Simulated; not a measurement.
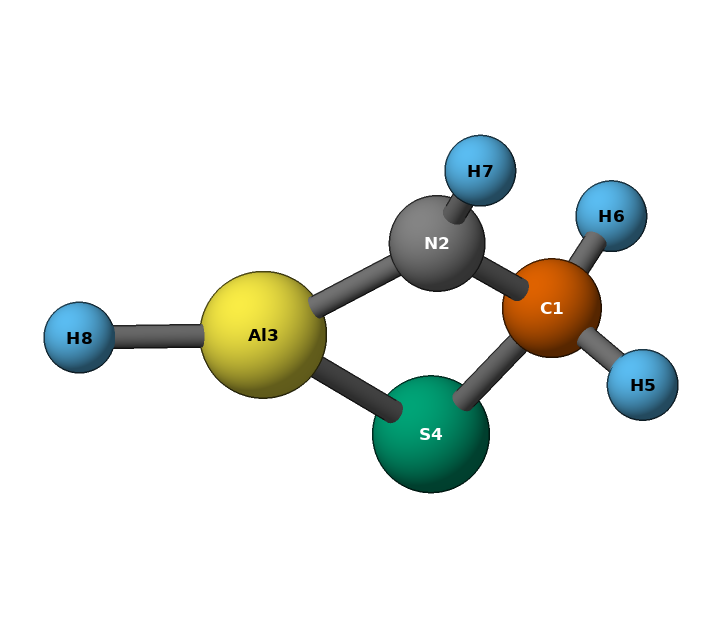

The questions are on Mulliken charges. The geometry was computed by an optimisation with PBE0-D4/def2-TZVP. No frequency run is at hand to confirm it as a minimum. Method: RKS PBE0-D4/def2-TZVP.

Give the Mulliken charges atom by atom.

```json
{"atom": "C1", "value (e)": "−0.01"}
{"atom": "N2", "value (e)": "−0.45"}
{"atom": "Al3", "value (e)": "0.36"}
{"atom": "S4", "value (e)": "−0.28"}
{"atom": "H5", "value (e)": "0.12"}
{"atom": "H6", "value (e)": "0.12"}
{"atom": "H7", "value (e)": "0.21"}
{"atom": "H8", "value (e)": "−0.07"}
```

Mulliken values depend strongly on the basis set and can even reverse the polarity of a bond.

Time and hardware: the PBE0-D4/def2-TZVP relaxation behind this (8 atoms in its input) took 20 s (wall time) on 2 threads of Intel Xeon 6975P-C. The host was shared, and the program was a development build.
